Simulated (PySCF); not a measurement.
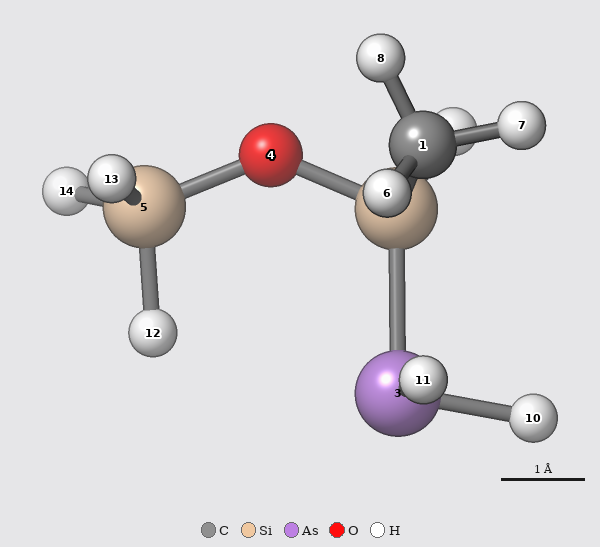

**Figure 1.** The structure (ball-and-stick view, seen at a tilt; atoms are numbered from 1 in the order of the input).

**Run report: CH9AsOSi2, excited-state calculation**

- system: CH9AsOSi2, SMILES C[Si@@H]([AsH2])O[SiH3]
- method: TDDFT CAM-B3LYP/def2-SVPD, vertical, gas phase, core orbitals frozen in the response (PySCF 2.14.0)

The geometry comes from this level: GFN2-xTB, normal-mode sample at 600 K. It belongs to a series of runs on one base structure; here: normal-mode sample 3 at 600 K.

Log
```
coarse grid: 52768 points
cycle   1  E = -2933.0425354127  dE = -7.444e-01  |g| = 8.006e-01  |ddm| = 4.452e+00
cycle   2  E = -2932.8917374959  dE =  1.508e-01  |g| = 1.203e+00  |ddm| = 2.367e+00
cycle   3  E = -2933.1695124365  dE = -2.778e-01  |g| = 8.943e-02  |ddm| = 1.380e+00
cycle   4  E = -2933.1710906868  dE = -1.578e-03  |g| = 3.485e-02  |ddm| = 2.170e-01
cycle   5  E = -2933.1713649412  dE = -2.743e-04  |g| = 8.117e-03  |ddm| = 5.490e-02
cycle   6  E = -2933.1713857320  dE = -2.079e-05  |g| = 1.354e-03  |ddm| = 1.630e-02
cycle   7  E = -2933.1713865624  dE = -8.304e-07  |g| = 3.823e-04  |ddm| = 3.775e-03
final grid: 107696 points
cycle   8  E = -2933.1713790038  dE = -1.352e-07  |g| = 2.792e-04  |ddm| = 5.068e-03
cycle   9  E = -2933.1713790130  dE = -9.192e-09  |g| = 2.640e-04  |ddm| = 1.110e-03
cycle  10  E = -2933.1713790299  dE = -1.696e-08  |g| = 5.255e-05  |ddm| = 4.584e-04
cycle  11  E = -2933.1713790305  dE = -6.039e-10  |g| = 1.650e-05  |ddm| = 8.380e-05
```

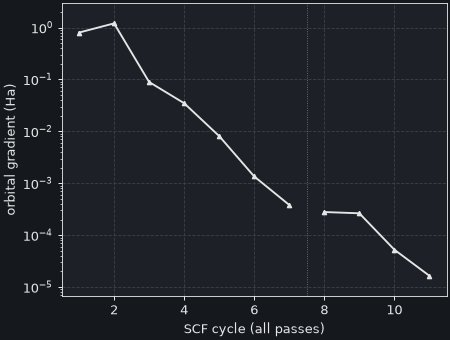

**Figure 2.** Convergence of the self-consistent field: orbital gradient against the SCF cycle. The dotted line marks the change from a coarse to the final integration grid. The first 7 cycles use a coarse grid, the final grid takes over at cycle 8, and the field converges after 11 cycles in all.

```
converged SCF energy = -2933.1713790305

Static polarisability (au): isotropic 106.924, principal 93.728 108.791 118.253

Singlet excitations
state   eV       nm        f      main configurations
  1   5.1178    242.3   0.01344   H->L 0.94
  2   5.8137    213.3   0.01349   H->L+1 0.92
  3   6.3406    195.5   0.00286   H-1->L 0.62, H->L+2 0.20
  4   6.6749    185.7   0.20329   H->L+2 0.56, H-1->L 0.28
  5   6.7000    185.1   0.01684   H-1->L+1 0.61, H->L+3 0.17

Triplet excitations (Tamm-Dancoff, eV): 4.4839 5.2963
```

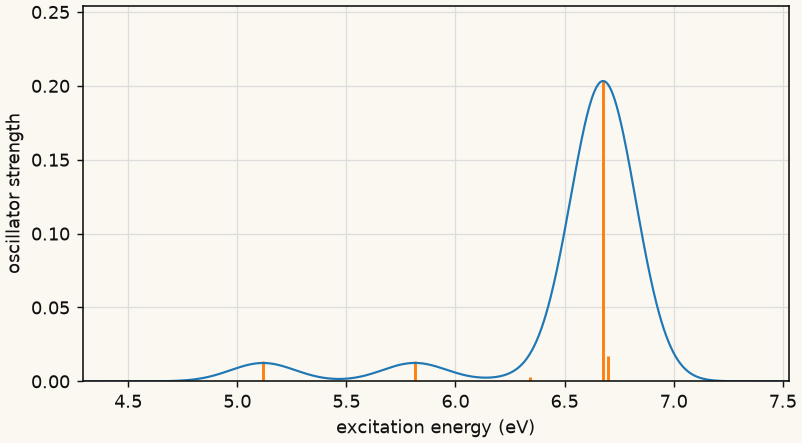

**Figure 3.** Computed excitations as sticks (degenerate states added up, dark ones marked on the axis), with a Gaussian envelope of 0.35 eV full width at half maximum, scaled to the tallest. Of the 5 states the lowest lies at 5.12 eV (f = 0.013); the strongest line is at 6.67 eV, or 186 nm (f = 0.203).

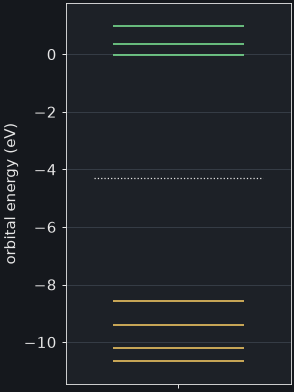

**Figure 4.** Orbital energies near the frontier; the dotted line parts filled from empty levels, and levels within 0.02 eV of each other stand side by side. Highest filled −8.58 eV, lowest empty −0.01 eV, 8.57 eV apart.

This output came from the following input.

Input
```
{"job": {"kind": "uv", "xc": "CAM-B3LYP", "basis": "def2-SVPD", "nstates": 5, "ntriplets": 2}, "charge": 0, "multiplicity": 1}
C     -0.893621    -1.456854     0.414169
Si    -0.123162    -0.420614    -0.995074
As    -1.479066     1.384155    -1.242473
O      1.302139    -0.101867    -0.181837
Si     1.937762     1.253085     0.548242
H     -1.398678    -0.840331     1.218075
H     -1.571712    -2.315064    -0.136277
H     -0.054454    -2.058038     0.981565
H      0.448179    -1.459688    -1.927477
H     -2.646822     0.742859    -2.261088
H     -2.465805     0.885716    -0.095690
H      1.143365     2.478035     0.055055
H      1.556532     1.005946     2.024732
H      3.320327     1.764380     0.109177
```

The first line tells a small driver script what to run in PySCF; the rest is the geometry in Å.

Results in brief

| quantity | value |
| --- | --- |
| outcome | converged |
| total energy | −2933.171379 hartree |
| HOMO | −8.58 eV |
| LUMO | −0.01 eV |
| dipole moment | 0.49 D |
| mean polarisability | 106.92 a.u. |
| lowest singlet excitation | 5.12 eV |
| hardware | 1 CPU thread, shared host |
| wall time | 33 s |
| peak memory | 0.94 GiB |

Spin–orbit coupling is left out, which matters for the heavy atoms.
